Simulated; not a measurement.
# Bands of WGe₂N₄ monolayer along high-symmetry lines

WGe₂N₄ monolayer, a = 2.998 Å in the plane. The bands below were calculated with the PBE functional (a plane-wave cutoff of 420 eV and 18 × 18 × 1 k-points). Zero is the top of the valence band.

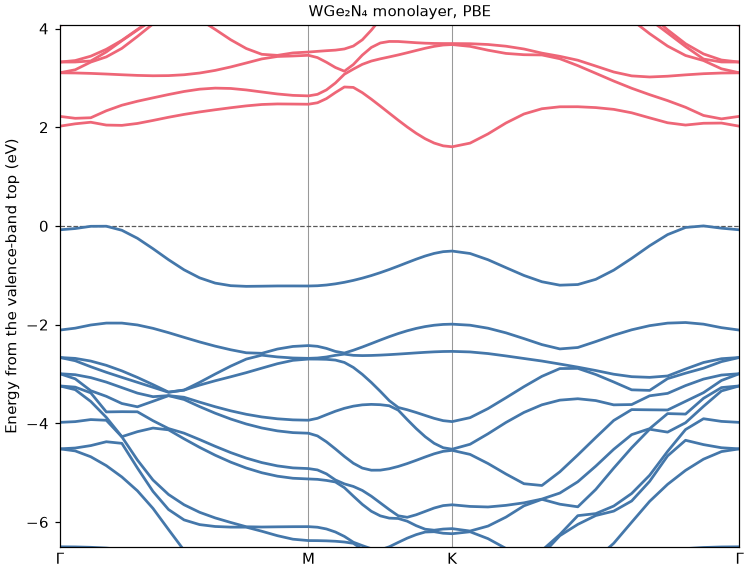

**Where on the path is the highest filled state?** Between Γ and K (about 13 % of the way from Γ). Another maximum, between Γ and M (about 19 % of the way from Γ), lies only 6 meV lower.

**Where does the lowest empty state lie?** At K.

**Is the gap on this path direct, and how large is it?** Indirect, 1.60 eV; the smallest vertical gap is 2.05 eV.

Gaps from PBE tend to fall short of measured ones, often by a third or more. Spin–orbit coupling is left out.

The run (SCF, bands and DOS, PBE-D3(BJ), Ge2WN4, 7 atoms, k-mesh 18×18×1, cutoff 420 eV) took 19 s on 2 threads of Intel Xeon 6975P-C (Granite Rapids), shared host.
